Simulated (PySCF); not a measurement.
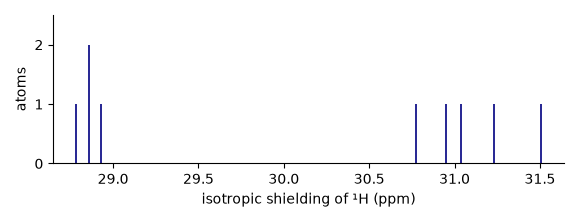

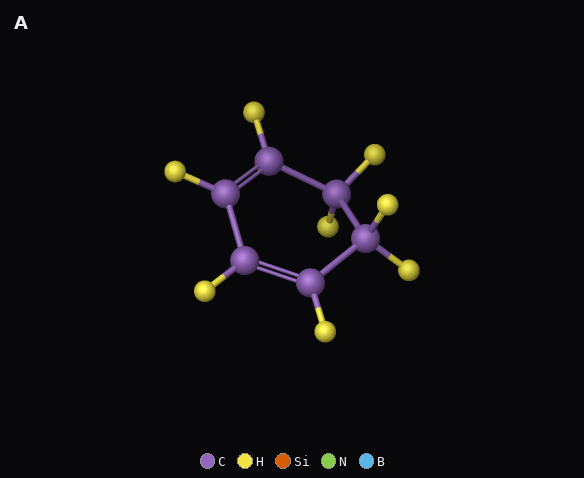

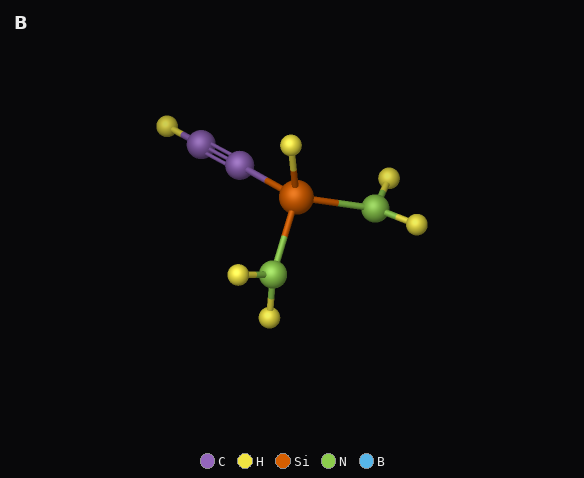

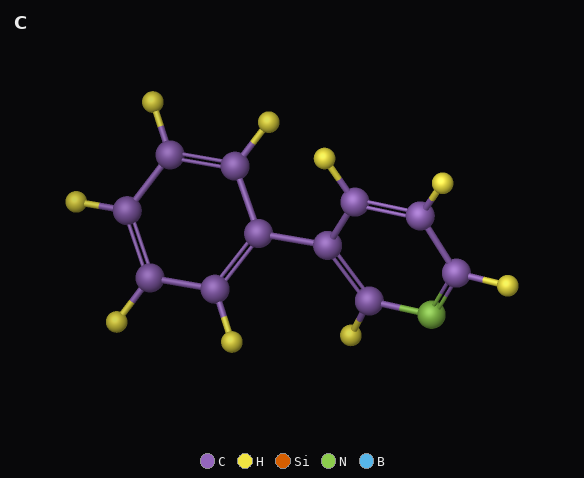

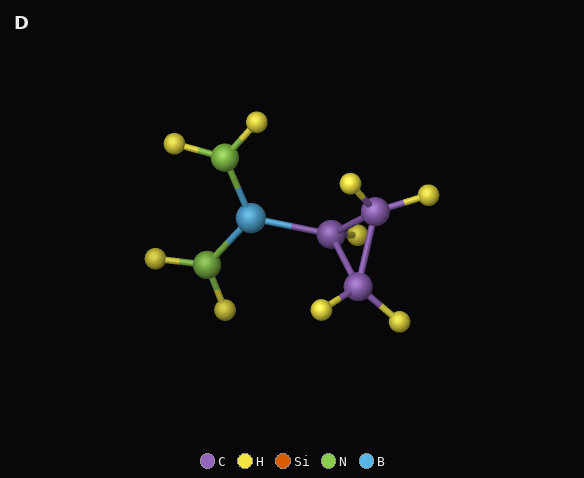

The sticks are computed shieldings of one of the molecules, for one fixed geometry (PBE0-D3(BJ)/def2-SVP) with near-equal lines merged to their mean. Low shielding means a high chemical shift. Method: GIAO PBE0/pcSseg-1 NMR shielding, non-relativistic, IEF-PCM acetone (PySCF 2.14.0).

**Which molecule gives this pattern?**

D, `NB(N)C1CC1`. Its 9 H atoms give lines at 28.79, 28.86 (2 atoms), 28.93, 30.78, 30.95, 31.04, 31.23, 31.50 ppm.

Run times: 4 timed runs behind this (PBE0/pcSseg-1 NMR shielding; inputs of 11 to 21 atoms) took 9.3 to 60 s of wall time each, on one thread of Arm Neoverse V1 or Arm Neoverse V2. The hosts were shared with other jobs.
